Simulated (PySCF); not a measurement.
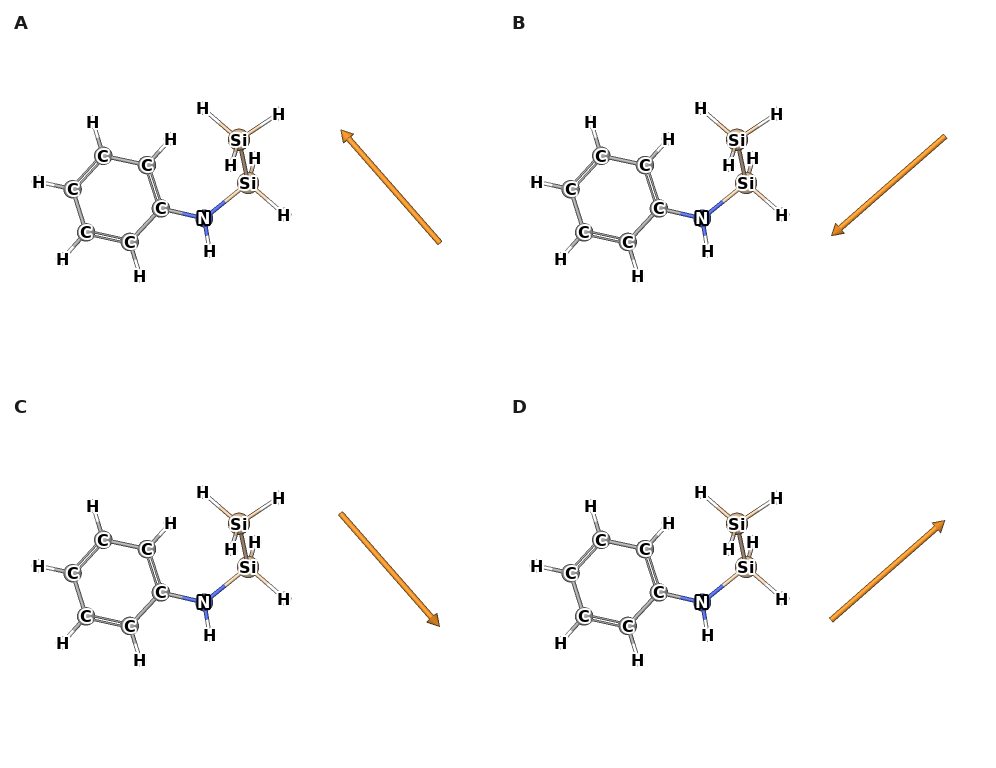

The same molecule four times, each with an arrow. Computed geometry: GFN2-xTB optimisation. No frequency run is at hand to confirm it as a minimum. Level of theory: PBE0/pcSseg-1, gas phase (PySCF 2.14.0).

> Which arrow points along the dipole moment, from the negative to the positive end?

C. The dipole moment is 1.08 D.

The geometry is semi-empirical. Around Si such bond lengths and angles can be off by a tenth of an ångström or more and by several degrees, and values that hang on the shape move with them.

The PBE0/pcSseg-1 NMR shielding run behind this (20 atoms in its input) took 37 s (wall time) on one thread (processor not recorded).
